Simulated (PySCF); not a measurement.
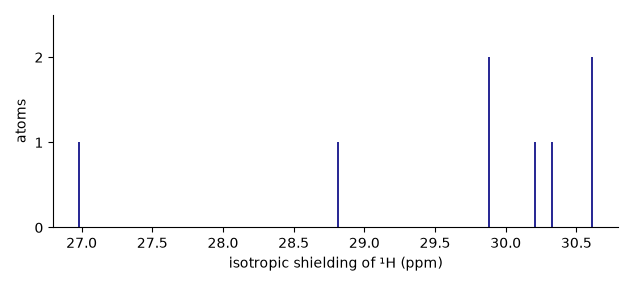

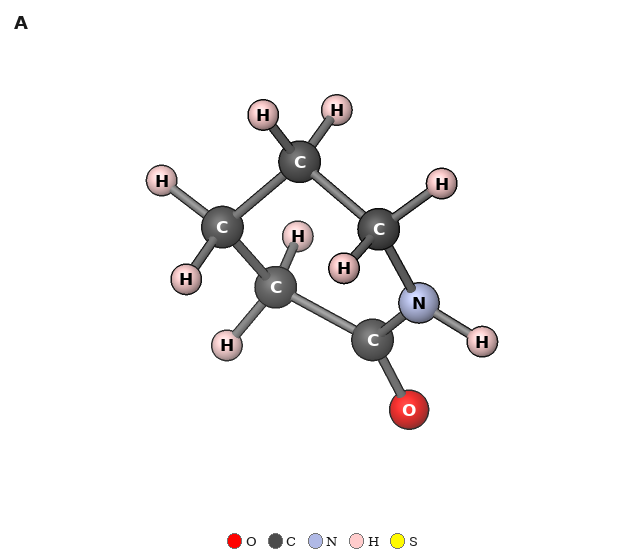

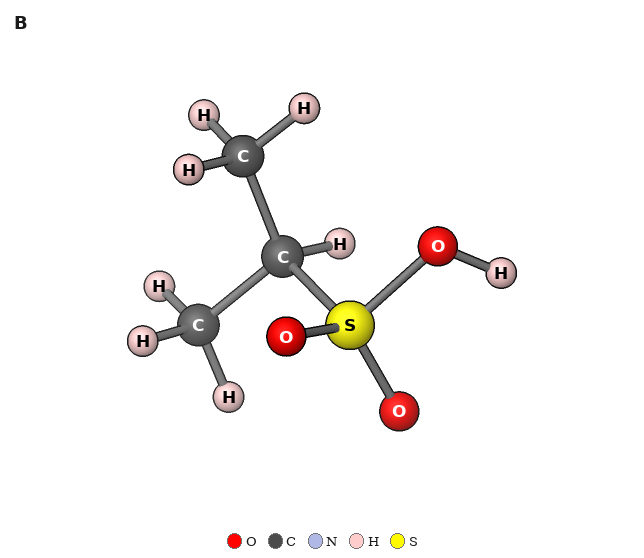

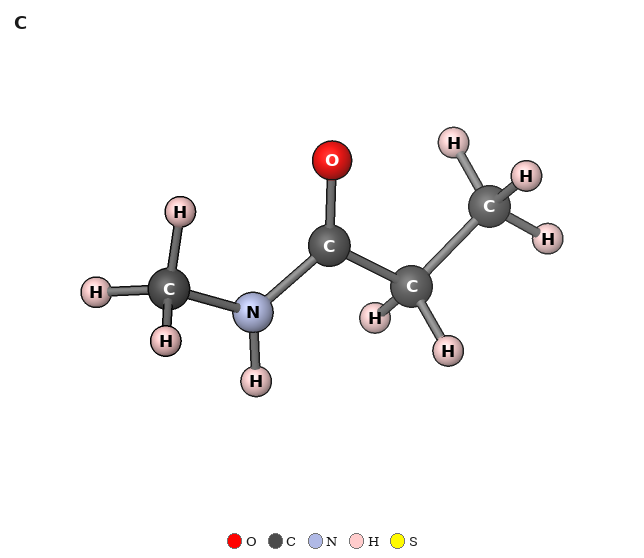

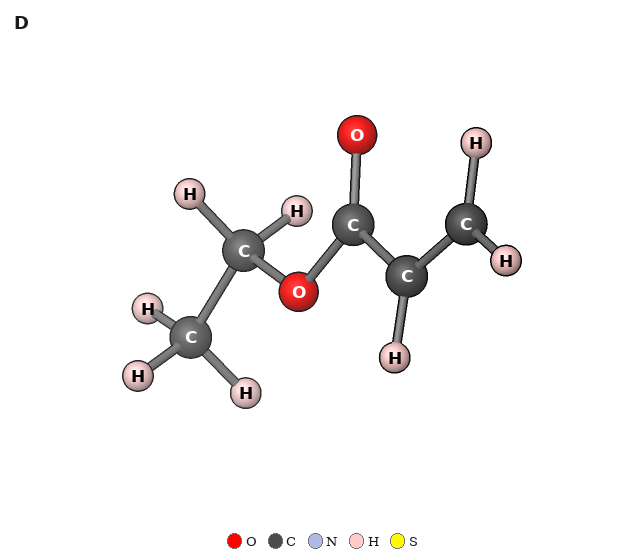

The sticks are computed shieldings of one of the molecules, for one fixed geometry (PBE0-D3(BJ)/def2-TZVP) with near-equal lines merged to their mean. Low shielding means a high chemical shift. Method: GIAO ωB97X-D/pcSseg-2 NMR shielding, non-relativistic, gas phase (PySCF 2.14.0).

Question: Which molecule gives this pattern?

Answer: B, `CC(C)S(=O)(=O)O`. Its 8 H atoms give lines at 26.98, 28.81, 29.88 (2 atoms), 30.20, 30.33, 30.61 (2 atoms) ppm.

Timing: 4 timed runs behind this (wB97X-D/pcSseg-2 NMR shielding; inputs of 15 to 16 atoms) took 65 s to 1.8 min of wall time each, on one thread of Arm Neoverse V1. The hosts were shared, so the times are rough.
